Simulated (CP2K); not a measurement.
**[SiCl3]+ (SMILES Cl[Si+](Cl)Cl): AM1**

What is the vertical singlet–triplet gap of [SiCl3]+ at AM1? 

The calculation is run with CP2K 2026.2.

4 further runs of the same task are left out: 1 that didn't finish, 3 set aside as unsound or not needed. Runs told in other sessions of the task aren't counted.

## 1. Starting point

The species is [SiCl3]+ (4 atoms), meant as a singlet with charge +1. SMILES: `Cl[Si+](Cl)Cl`. The shape is that of a PBE0-D4/def2-TZVP optimisation.

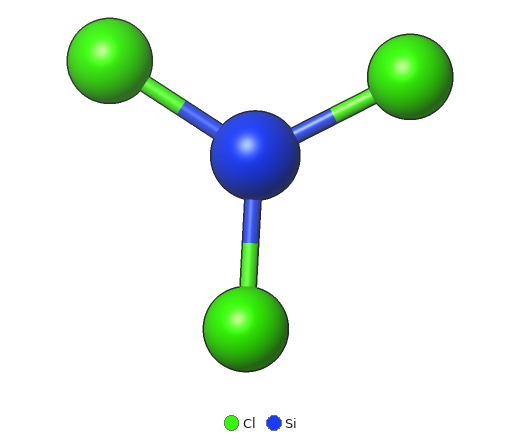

Viewed from a chosen angle; chlorine green, silicon blue.

## 2. A single-point energy at AM1

run.inp reads:

```
&GLOBAL
 PROJECT run
 RUN_TYPE ENERGY
 PRINT_LEVEL MEDIUM
&END

&FORCE_EVAL
 METHOD QS
 &DFT
  CHARGE 1
  MULTIPLICITY 1
  &QS
   METHOD AM1
   EPS_DEFAULT 1.0E-10
   &SE
    &COULOMB
     CUTOFF [angstrom] 50
     RC_RANGE [angstrom] 0
    &END
    &EXCHANGE
     CUTOFF [angstrom] 50
     RC_RANGE [angstrom] 0
    &END
   &END
  &END
  &POISSON
   PERIODIC NONE
   POISSON_SOLVER ANALYTIC
  &END
  &SCF
   SCF_GUESS ATOMIC
   EPS_SCF 1.0E-06
   MAX_SCF 50
   &OT ON
    MINIMIZER DIIS
    PRECONDITIONER FULL_ALL
   &END
   &OUTER_SCF
    EPS_SCF 1.0E-06
    MAX_SCF 5
   &END
  &END
  &PRINT
   &MOMENTS
    PERIODIC F
    REFERENCE COM
    MAX_MOMENT 1
   &END
   &MO_CUBES
    NLUMO 5
    NHOMO -1
    WRITE_CUBE F
   &END
   &HIRSHFELD OFF
   &END
  &END
 &END
 &SUBSYS
  &CELL
   ABC [angstrom] 15.3 14 14.4
   PERIODIC NONE
  &END
  &COORD
   Cl    -1.556000    -0.622300     0.990900
   Si     0.000000    -0.000100    -0.000100
   Cl     1.772000    -0.669600     0.449500
   Cl    -0.216000     1.292000    -1.440300
  &END
  &TOPOLOGY
   &CENTER_COORDINATES
   &END
  &END
 &END
&END
```

Launch:

```
OMP_NUM_THREADS=1 cp2k.psmp -i run.inp -o run.out
```

Standard output:

```text
CP2K| version string:                                       CP2K version 2026.2
[...]
 GLOBAL| Method name                                                        CP2K
[...]
 GLOBAL| Run type                                                         ENERGY
[...]
                             - Atoms:                                          4
[...]
                             - Spherical basis functions:                     16
[...]
 Number of electrons:                                                         24
[...]
     1 OT DIIS     0.15E+00    0.0     0.37356294       -41.4725955610 -4.15E+01
[...]
     3 OT DIIS     0.15E+00    0.0     0.00000069       -44.1190033302 -2.87E-10
  *** SCF run converged in     3 steps ***
  Core-core repulsion energy [eV]:                           1144.05170249740922
  Core Hamiltonian energy [eV]:                             -1947.44573756582417
  Two-electron integral energy [eV]:                         -794.29019983852800
  Electronic energy [eV]:                                   -2344.59083748508829
  Total energy [eV]:                                        -1200.53913498767884
  Atomic reference energy [eV]:                              1204.06864573300413
  Heat of formation [kcal/mol]:                                81.39245781448130
[...]
 SE_DIPOLE| Moment [Debye]         -0.00003213       0.00075100       0.00077302
 SE_DIPOLE| Derivative [a.u.]       0.00000000       0.00000000       0.00000000
 *** WARNING in qs_scf_post_se.F:140 :: Printing of MO cube files not ***
 *** implemented for Semi-Empirical method.                           ***
 ENERGY| Total FORCE_EVAL ( QS ) energy [hartree]            -44.119003330233852
[...]
```

Run time: 0.52 s. Hardware: 1 thread of Arm Neoverse V2, shared host.

## 3. The triplet

job.inp reads:

```
&GLOBAL
 PROJECT job
 RUN_TYPE ENERGY
 PRINT_LEVEL MEDIUM
&END GLOBAL

&FORCE_EVAL
 METHOD QUICKSTEP
 &DFT
  CHARGE 1
  MULTIPLICITY 3
  SPIN_POLARIZED T
  &QS
   METHOD AM1
   EPS_DEFAULT 1.0E-10
   &SE
    &COULOMB
     CUTOFF [angstrom] 50
     RC_RANGE [angstrom] 0
    &END COULOMB
    &EXCHANGE
     CUTOFF [angstrom] 50
     RC_RANGE [angstrom] 0
    &END EXCHANGE
   &END SE
  &END QS
  &POISSON
   PERIODIC NONE
   POISSON_SOLVER ANALYTIC
  &END POISSON
  &SCF
   SCF_GUESS ATOMIC
   EPS_SCF 1.0E-06
   MAX_SCF 50
   &OT
    MINIMIZER DIIS
    PRECONDITIONER FULL_ALL
   &END OT
   &OUTER_SCF
    EPS_SCF 1.0E-06
    MAX_SCF 5
   &END OUTER_SCF
  &END SCF
  &PRINT
   &MOMENTS
    PERIODIC F
    REFERENCE COM
    MAX_MOMENT 1
   &END MOMENTS
   &MO_CUBES
    NLUMO 5
    NHOMO -1
    WRITE_CUBE F
   &END MO_CUBES
   &HIRSHFELD OFF
   &END HIRSHFELD
  &END PRINT
 &END DFT
 &SUBSYS
  &CELL
   ABC 15.3 14 14.4
   PERIODIC NONE
  &END CELL
  &COORD
   Cl    -1.556000    -0.622300     0.990900
   Si     0.000000    -0.000100    -0.000100
   Cl     1.772000    -0.669600     0.449500
   Cl    -0.216000     1.292000    -1.440300
  &END COORD
  &TOPOLOGY
   &CENTER_COORDINATES
   &END CENTER_COORDINATES
  &END TOPOLOGY
 &END SUBSYS
&END FORCE_EVAL
```

Launch:

```
OMP_NUM_THREADS=1 cp2k.psmp job.inp > job.out
```

Standard output:

```text
CP2K| version string:                                       CP2K version 2026.2
[...]
 GLOBAL| Method name                                                        CP2K
[...]
 GLOBAL| Run type                                                         ENERGY
[...]
                             - Atoms:                                          4
[...]
                             - Spherical basis functions:                     16
[...]
 Number of electrons:                                                         13
[...]
     1 OT DIIS     0.15E+00    0.0     0.20922454       -41.3777838733 -4.14E+01
[...]
    25 OT DIIS     0.15E+00    0.0     0.00000099       -43.9988260585 -6.04E-10
  *** SCF run converged in    25 steps ***
  Core-core repulsion energy [eV]:                           1144.05170249740922
  Core Hamiltonian energy [eV]:                             -1921.57490875952954
  Two-electron integral energy [eV]:                         -839.49147770811464
  Electronic energy [eV]:                                   -2341.32064761358697
  Total energy [eV]:                                        -1197.26894511617752
  Atomic reference energy [eV]:                              1204.06864573300413
  Heat of formation [kcal/mol]:                               156.80483374053699
[...]
 SE_DIPOLE| Moment [Debye]          2.09729835       0.83927557      -1.33512612
 SE_DIPOLE| Derivative [a.u.]       0.00000000       0.00000000       0.00000000
 *** WARNING in qs_scf_post_se.F:140 :: Printing of MO cube files not ***
 *** implemented for Semi-Empirical method.                           ***
 ENERGY| Total FORCE_EVAL ( QS ) energy [hartree]            -43.998826058517722
[...]
```

It took 1.1 s on 1 thread of Arm Neoverse V2, shared host.

## 4. What came out

Level: AM1.

| quantity | value |
| --- | --- |
| singlet: total energy | -44.11900 Eh |
| singlet: heat of formation | 81.4 kcal/mol |
| triplet: total energy | -43.99883 Eh |
| triplet: heat of formation | 156.8 kcal/mol |
| vertical energy of the triplet above the singlet | 3.270 eV |

What this shows: At this shape the triplet lies 3.27 eV (75 kcal/mol) above the singlet.
